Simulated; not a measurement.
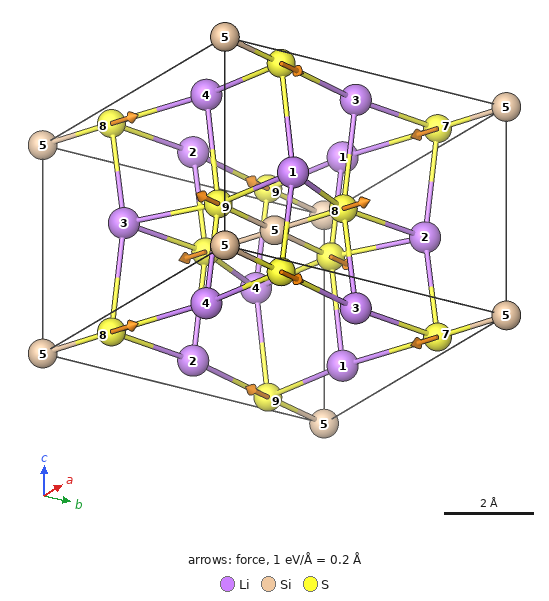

Starting geometry of solid Li4SiS4 (a generated structure, set up in I4/m) (coarse preliminary run) with the computed forces as orange arrows. A ball-and-stick model of the conventional cell (2 times the calculation's cell), seen from a free direction. Lengths and directions refer to the drawn axes.

Computed with DFT PBE, scalar-relativistic, plane waves, PAW. Set-up: plane-wave cutoff 420 eV; k-point mesh 4 × 4 × 4; occupations gaussian; smearing width 0.1 eV; no spin polarisation; cell and atoms relaxed; force threshold 0.04 eV/Å; at most 70 steps.

Question: What follows when this structure is relaxed?

Answer: It isn't relaxed: the largest force vector, on S atoms, is 4.07 eV/Å. The final displacements have little in common with the starting forces (cosine between the two patterns −0.16). After 7 accepted moves (8 points after the start) the energy has fallen by 2.106 eV per cell of the calculation. The largest force component goes from 3.9 to 0.016 eV/Å. The pressure goes from 11.69 to 0.15 GPa. The SCF was repeated once at an unchanged geometry on a basis and grid sized afresh for the cell, which shifted the energy by 21.2 meV per cell of the calculation at most. The largest moves relative to the cell, 0.62 Å, are those of Li atoms. By element the largest moves are Li 0.62 Å, S 0.17 Å. Si stays in place. The drawn cell changes as follows: a = b 7.610 → 8.892 Å (+16.8 %), c 5.124 → 4.421 Å (−13.7 %); the volume changes by +17.8 %. Among the contacts that change: Li–S 2.740 → 3.888 Å, S–Si 2.017 → 2.223 Å, Li–S 2.592 → 2.455 Å, Li–S 2.514 → 2.471 Å. Near contacts open: Li–S (2.74 → 3.89 Å). Bond angles that change, for instance: S–Li–S 162.6° → 128.4°, Li–S–Li 162.6° → 128.4°, Li–S–Li 89.4° → 73.3°. The space group stays I4/m (No. 87).

The PBE cell relaxation behind this (9 atoms in its input) needed 43 s of wall time on one thread of Arm Neoverse V1, with a peak memory of 0.43 GiB. Launch command: `dft run input.yaml --threads 1 --pin off --max-ram 2560MiB --backend cpu --events-out ev --progress --plain --runs-dir out`. The host was shared, and the program was a development build.
